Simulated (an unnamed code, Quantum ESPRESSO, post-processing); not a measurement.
# Gate doping of blue phosphorene, 2 layers, AB stacking, part 4 of 8

How rigid are the bands of blue phosphorene, 2 layers, AB stacking under field-effect doping?

Quantum ESPRESSO 7.5; plane-wave DFT, LDA, GBRV ultrasoft pseudopotentials; geometry by the unnamed code with PAW datasets.

So far. Step 3 (Ground state: neutral sheet, no gate): The run needed 15 iterations to bring the estimated error under 1e-07 Ry. Step 6 (Band structure: neutral sheet, no gate): Along this path the valence top lies between K and Γ and the conduction bottom between Γ and M.

## (7) SCF with pw.x: charge -0.0186 e against a gate

gate = .true. adds a charged plate at zgate that balances tot_charge; a barrier (block_1 to block_2, block_height) keeps the electrons off it, and dipfield leaves the far side free of field. Negative tot_charge adds electrons. The total energies that the log prints beside a gate are not used here.

The input, g1.in:

```
&control
  prefix = 'g1'
  outdir = './out'
  pseudo_dir = './pseudo'
  calculation = 'scf'
  tprnfor = .true.
  tefield = .true.
  dipfield = .true.
  gate = .true.
/
&system
  ibrav = 0
  nat = 4
  ntyp = 1
  ecutwfc = 40
  ecutrho = 200
  occupations = 'smearing'
  smearing = 'fd'
  degauss = 0.004
  edir = 3
  emaxpos = 0.196783
  eopreg = 0.01
  eamp = 0.0
  zgate = 0.208783
  block = .true.
  block_1 = 0.136789
  block_2 = 0.280778
  block_height = 2.0
  tot_charge = -0.0186
  nbnd = 16
/
&electrons
  conv_thr = 1e-07
  mixing_beta = 0.4
  electron_maxstep = 120
  mixing_mode = 'local-TF'
  startingpot = 'file'
/
ATOMIC_SPECIES
  P   30.9738  p_lda_v1.5.uspp.F.UPF
CELL_PARAMETERS angstrom
  3.25734641198317 0.00000000000000 -0.00000000000000
  -1.62867320599159 2.82094474170352 0.00000000000000
  -0.00000000000000 0.00000000000000 27.78000000000000
ATOMIC_POSITIONS crystal
  P   0.666666666667 0.333333333333 0.395300604850
  P   0.333333333333 0.666666666667 0.440039868693
  P   -0.000000000000 -0.000000000000 0.559960130806
  P   0.666666666667 0.333333333333 0.604699395651
K_POINTS automatic
  12 12 1 0 0 0
```

Launch:

```sh
$ cp -r out/g0.save out/g1.save
$ OMP_NUM_THREADS=1 mpirun -n 4 pw.x -nk 4 -in g1.in > g1.out
```

Output:

```text
[banner, memory and clock lines left out]
Program PWSCF v.7.5 starts
[citation notice left out]

[...]
Message from routine setup:
[...]
bravais-lattice index     =            0
     lattice parameter (alat)  =       6.1555  a.u.
     unit-cell volume          =    1722.6116 (a.u.)^3
     number of atoms/cell      =            4
     number of atomic types    =            1
     number of electrons       =        20.02
     number of Kohn-Sham states=           16
     kinetic-energy cutoff     =      40.0000  Ry
     charge density cutoff     =     200.0000  Ry
     scf convergence threshold =      1.0E-07
     mixing beta               =       0.4000
     number of iterations used =            8  local-TF  mixing
     Exchange-correlation=  SLA  PZ   NOGX NOGC
                           (   1   1   0   0   0   0   0)

[...]
PseudoPot. # 1 for P  read from file:
     ./pseudo/p_lda_v1.5.uspp.F.UPF
     Pseudo is Ultrasoft + core correction, Zval =  5.0
     Generated by new atomic code, or converted to UPF format
     Using radial grid of  903 points,  6 beta functions with:
                l(1) =   0
                l(2) =   0
                l(3) =   1
                l(4) =   1
                l(5) =   2
                l(6) =   2
     Q(r) pseudized with  8 coefficients,  rinner =    1.300   1.300   1.300
                                                       1.300   1.300

     atomic species   valence    mass     pseudopotential
     P                 5.00    30.97380     P ( 1.00)

      6 Sym. Ops. (no inversion) found ( 6 have fractional translation)

                                    s                        frac. trans.

      isym =  1     identity

 cryst.   s( 1) = (     1          0          0      )
                  (     0          1          0      )
                  (     0          0          1      )

 cart.    s( 1) = (  1.0000000 -0.0000000  0.0000000 )
                  (  0.0000000  1.0000000  0.0000000 )
                  (  0.0000000  0.0000000  1.0000000 )

      isym =  2     120 deg rotation - cryst. axis [0,0,1]

 cryst.   s( 2) = (     0          1          0      )
                  (    -1         -1          0      )
                  (     0          0          1      )

 cart.    s( 2) = ( -0.5000000 -0.8660254  0.0000000 )
                  (  0.8660254 -0.5000000  0.0000000 )
                  (  0.0000000  0.0000000  1.0000000 )

      isym =  3     120 deg rotation - cryst. axis [0,0,-1]

 cryst.   s( 3) = (    -1         -1          0      )
                  (     1          0          0      )
                  (     0          0          1      )

 cart.    s( 3) = ( -0.5000000  0.8660254  0.0000000 )
                  ( -0.8660254 -0.5000000  0.0000000 )
                  (  0.0000000  0.0000000  1.0000000 )

      isym =  4     inv. 180 deg rotation - cart. axis [1,0,0]

 cryst.   s( 4) = (    -1          0          0      )
                  (     1          1          0      )
                  (     0          0          1      )

 cart.    s( 4) = ( -1.0000000 -0.0000000  0.0000000 )
                  (  0.0000000  1.0000000  0.0000000 )
                  (  0.0000000  0.0000000  1.0000000 )

      isym =  5     inv. 180 deg rotation - cryst. axis [0,1,0]

 cryst.   s( 5) = (     1          1          0      )
                  (     0         -1          0      )
                  (     0          0          1      )

 cart.    s( 5) = (  0.5000000  0.8660254  0.0000000 )
                  (  0.8660254 -0.5000000  0.0000000 )
                  (  0.0000000  0.0000000  1.0000000 )

      isym =  6     inv. 180 deg rotation - cryst. axis [1,1,0]

 cryst.   s( 6) = (     0         -1          0      )
                  (    -1          0          0      )
                  (     0          0          1      )

 cart.    s( 6) = (  0.5000000 -0.8660254  0.0000000 )
                  ( -0.8660254 -0.5000000  0.0000000 )
                  (  0.0000000  0.0000000  1.0000000 )

[...]
number of k points=    19  Fermi-Dirac smearing, width (Ry)=  0.0040
[...]
Dense  grid:    82119 G-vectors     FFT dimensions: (  27,  27, 240)

     Smooth grid:    59071 G-vectors     FFT dimensions: (  27,  27, 216)

     Adding charged plate to compensate the charge of the system - add_gatefield
     see PRB 89, 245406 (2014), works only for 2D systems perpendicular to z
                                i.e. 3rd lattice vector is (0,0,c)

        prefactor of the potential in [Ha a.u.]:    -0.003562
               position of the gate within cell:     0.20878
         ion-gate + gate-gate contribution to the total energy:    -1.488088
                         gate-gate contribution:     0.000580

        Adding potential to prevent charge spilling into region of the gate
        Potential is linearly increased and decreased within the first/last eopreg of block_size
        block_size =  0.14399 in units of unit cell length
        block_height =  2.00000 in Ry

     The initial density is read from file :
     ./out/g1.save/charge-density

     starting charge      20.0000, renormalised to      20.0186

     negative rho (up, down):  3.185E-04 0.000E+00

     Adding external electric field

     Computed dipole along edir(3) :
        Elec. dipole         -1.5469 Ry au,         -3.9319 Debye
[...]
[...]
------------------
[...]
negative rho (up, down):  2.265E-03 0.000E+00

[...]
Dipole               -0.1186 Ry au,         -0.3014 Debye
[...]
total energy              =     -63.46490629 Ry
     estimated scf accuracy    <       0.00018543 Ry

[...]
iteration # 11     ecut=    40.00 Ry     beta= 0.40
[...]
[...]
------------------
[...]
negative rho (up, down):  4.201E-04 0.000E+00

[...]
Dipole               -0.1576 Ry au,         -0.4005 Debye
[...]
total energy              =     -63.46488283 Ry
     estimated scf accuracy    <       0.00000191 Ry

     iteration # 12     ecut=    40.00 Ry     beta= 0.40
[...]
[...]
------------------
[...]
negative rho (up, down):  3.623E-04 0.000E+00

[...]
Dipole               -0.1583 Ry au,         -0.4025 Debye
[...]
total energy              =     -63.46488382 Ry
     estimated scf accuracy    <       0.00000035 Ry

     iteration # 13     ecut=    40.00 Ry     beta= 0.40
[...]
[...]
------------------
[...]
negative rho (up, down):  3.553E-04 0.000E+00

[...]
Dipole               -0.1582 Ry au,         -0.4021 Debye
[...]
total energy              =     -63.46488400 Ry
     estimated scf accuracy    <       0.00000010 Ry

     iteration # 14     ecut=    40.00 Ry     beta= 0.40
[...]
[...]
------------------
[...]
negative rho (up, down):  3.516E-04 0.000E+00

[...]
Dipole               -0.1580 Ry au,         -0.4016 Debye
[...]
End of self-consistent calculation

          k = 0.0000 0.0000 0.0000 (  7389 PWs)   bands (ev):

   -16.8413 -16.7163  -9.4474  -8.7347  -3.7744  -2.6797  -2.6797  -2.5788
    -2.5788  -2.1885   1.2147   1.2978   1.2978   1.3527   1.4394   1.4394

     occupation numbers
     1.0000   1.0000   1.0000   1.0000   1.0000   1.0000   1.0000   1.0000
     1.0000   1.0000   0.0000   0.0000   0.0000   0.0000   0.0000   0.0000

          k = 0.0000 0.0962 0.0000 (  7347 PWs)   bands (ev):

   -16.7276 -16.6027  -9.3604  -8.6598  -3.7279  -3.5730  -3.4692  -2.9368
    -2.8333  -2.1311   0.9711   1.1131   1.6187   1.7651   2.0938   2.2234

     occupation numbers
     1.0000   1.0000   1.0000   1.0000   1.0000   1.0000   1.0000   1.0000
     1.0000   1.0000   0.0000   0.0000   0.0000   0.0000   0.0000   0.0000

[...]
the Fermi energy is    -1.0238 ev

!    total energy              =     -63.46488402 Ry
     estimated scf accuracy    <       0.00000001 Ry
     smearing contrib. (-TS)   =      -0.00023704 Ry
     internal energy E=F+TS    =     -63.46464698 Ry

     The total energy is F=E-TS. E is the sum of the following terms:
     one-electron contribution =    -647.25685596 Ry
     hartree contribution      =     327.37023037 Ry
     xc contribution           =     -23.58180071 Ry
     ewald contribution        =     281.49168479 Ry
     electric field correction =       0.00018212 Ry
     gate field correction     =      -1.48808760 Ry

     convergence has been achieved in  14 iterations

     negative rho (up, down):  3.516E-04 0.000E+00

     Forces acting on atoms (cartesian axes, Ry/au):

     atom    1 type  1   force =     0.00000000    0.00000000    0.00894264
     atom    2 type  1   force =     0.00000000    0.00000000   -0.00871808
     atom    3 type  1   force =     0.00000000    0.00000000    0.00791995
     atom    4 type  1   force =     0.00000000    0.00000000   -0.00814452
     The non-local contrib.  to forces
     atom    1 type  1   force =     0.00000000    0.00000000    0.34890181
     atom    2 type  1   force =     0.00000000    0.00000000   -0.36520921
     atom    3 type  1   force =     0.00000000    0.00000000    0.36239629
     atom    4 type  1   force =     0.00000000   -0.00000000   -0.35378473
     The ionic contribution  to forces
     atom    1 type  1   force =    -0.00000000    0.00000000  -19.23822337
     atom    2 type  1   force =     0.00000000   -0.00000000   -6.42709631
     atom    3 type  1   force =     0.00000000   -0.00000000    6.42709627
     atom    4 type  1   force =    -0.00000000    0.00000000   19.23822341
     The local contribution  to forces
     atom    1 type  1   force =    -0.00000000    0.00000000   18.88009970
     atom    2 type  1   force =     0.00000000   -0.00000000    6.73630953
     atom    3 type  1   force =    -0.00000000    0.00000000   -6.78697887
     atom    4 type  1   force =    -0.00000000    0.00000000  -18.92726068
     The core correction contribution to forces
     atom    1 type  1   force =     0.00000000   -0.00000000   -0.01567504
     atom    2 type  1   force =    -0.00000000    0.00000000    0.01668243
     atom    3 type  1   force =     0.00000000    0.00000000   -0.01654393
     atom    4 type  1   force =     0.00000000   -0.00000000    0.01590753
     The Hubbard contrib.    to forces
     atom    1 type  1   force =     0.00000000    0.00000000    0.00000000
     atom    2 type  1   force =     0.00000000    0.00000000    0.00000000
     atom    3 type  1   force =     0.00000000    0.00000000    0.00000000
     atom    4 type  1   force =     0.00000000    0.00000000    0.00000000
     The SCF correction term to forces
     atom    1 type  1   force =    -0.00000000    0.00000000    0.00016243
     atom    2 type  1   force =    -0.00000000   -0.00000000    0.00010517
     atom    3 type  1   force =    -0.00000000   -0.00000000    0.00000187
     atom    4 type  1   force =    -0.00000000    0.00000000    0.00000843

     Gate contribution to forces:
     atom    1 type  1   force =     0.00000000    0.00000000    0.02232954
     atom    2 type  1   force =     0.00000000    0.00000000    0.01914273
     atom    3 type  1   force =     0.00000000    0.00000000    0.01060074
     atom    4 type  1   force =     0.00000000    0.00000000    0.00741394

     Total force =     0.016883     Total SCF correction =     0.000194

[...]
```

Read from the output:

```
Fermi energy : -1.024 eV
```

The run needed 14 iterations to bring the estimated error under 1e-07 Ry.

## (8) Density by pp.x

The input, g1.rho.in:

```
&inputpp
  prefix = 'g1'
  outdir = './out'
  filplot = 'g1.rho.dat'
  plot_num = 0
/
```

Launch:

```sh
$ OMP_NUM_THREADS=1 mpirun -n 4 pp.x -in g1.rho.in > g1.rho.out
```

This step gave:

| Quantity | Value |
| --- | --- |
| electrons by integration | 20.02 e |

The density integrates to 20.019 electrons, as the 20.02 of the input ask.

## (9) Electrostatic potential

The potential should show the barrier, the kink at the plate, the step of the dipole correction and a flat far side.

The input, g1.pot.in:

```
&inputpp
  prefix = 'g1'
  outdir = './out'
  filplot = 'g1.pot.dat'
  plot_num = 11
/
```

Launch:

```sh
$ OMP_NUM_THREADS=1 mpirun -n 4 pp.x -in g1.pot.in > g1.pot.out
```

Output:

```text
[banner, memory and clock lines left out]
Program POST-PROC v.7.5 starts
[citation notice left out]

[...]
./out/g1.save/

[...]
negative rho (up, down):  3.516E-04 0.000E+00

     Adding external electric field

     Computed dipole along edir(3) :
        Dipole               -0.1580 Ry au,         -0.4016 Debye
        Dipole field         -0.0012 Ry au,

        Potential amp.        0.1198 Ry
        Total length         51.9716 bohr

     Calling punch_plot, plot_num =  11

     Adding external electric field

     Computed dipole along edir(3) :
        Dipole               -0.1580 Ry au,         -0.4016 Debye
        Dipole field         -0.0012 Ry au,

        Potential amp.        0.1198 Ry
        Total length         51.9716 bohr

     Writing data to file  g1.pot.dat
     Message from routine chdens:
     namelist plot not found or invalid, exiting
```

The potential energy, planar mean oscillates, so the rows of the table below give means over windows of 2.32 Å about each position, cut where the curve ends. Its maxima inside the range that stand out by 2 % of the span (Å: eV): 5.3: 32.1, 11.6: -9.98, 13.9: 4.03, 16.2: -9.88. Its minima: 11.0: -15.2, 12.2: -15.1, 15.6: -15.0, 16.8: -15.1.

Electrostatic potential energy of an electron, with the sawtooth; zero at the Fermi level. The potential energy, planar mean by z; means over each step:

```csv
z (Å),"potential energy, planar mean (eV)"
1.16,4.89
3.48,13.1
5.80,31.2
8.12,12.3
10.44,-5.16
12.76,-5.16
15.08,-5.46
17.40,-4.62
19.72,4.83
22.04,4.89
24.36,4.89
26.68,4.89
```

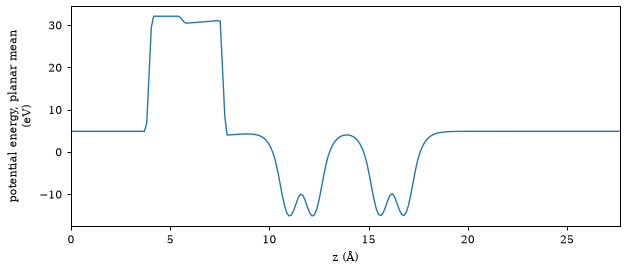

Potential energy, planar mean, plotted against z.

## (10) Induced charge

The planar mean oscillates, so the rows of the table below give means over windows of 2 Å about each position, cut where the curve ends. Its maxima inside the range that stand out by 2 % of the span (Å: e/Å³): 10.0: 0.00145, 11.5: 3.6e-4, 14.6: 2.5e-4, 16.1: 1.7e-4. Its minima: 7.8: -1.0e-4, 10.9: 2.7e-4, 13.1: -3.3e-4, 15.3: 2.3e-5, 16.9: -3.9e-5.

Planar mean against z; means over each step:

```
z (Å)  planar mean (e/Å³)
    4             -2.7e-8
    6             -5.3e-6
    8              2.6e-5
   10              9.0e-4
   12              2.1e-5
   14              1.2e-5
   16              6.4e-5
   18             -8.6e-6
   20             -5.5e-7
   22             -3.5e-8
```

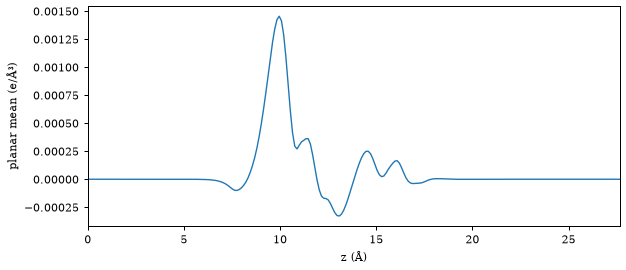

Planar mean, plotted against z.

The running integral, electrons below z by z:

```csv
z (Å),"running integral, electrons below z (e/Å²)"
4,-4.6e-9
6,-8.5e-7
8,-8.7e-5
10,0.00117
12,0.00209
14,0.00173
16,0.00200
18,0.00202
20,0.00202
22,0.00202
24,0.00202
26,0.00202
```

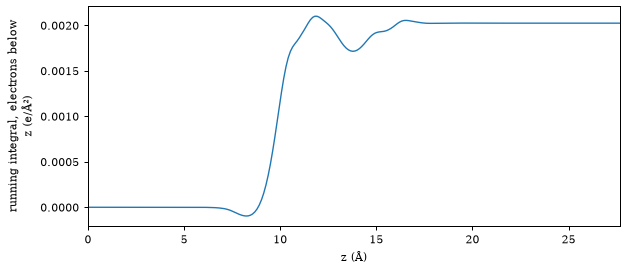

Running integral, electrons below z against z.

[end of part 4 of 8]

[Logs are printed without paths, hosts, clocks, repeated set-up lines and the standing remarks that a program may print on its own settings, such as how far it seeks lower states.]

[Hosts, paths, dates, database ids (printed as entryN), source tags and the programs' standing remarks are cut or masked in the printed files.]

[Maps of the electrostatic potential energy from the unnamed code leave out the sawtooth potential of an applied field or a dipole correction, so their vacuum need not be flat; planar profiles and work functions include it.]
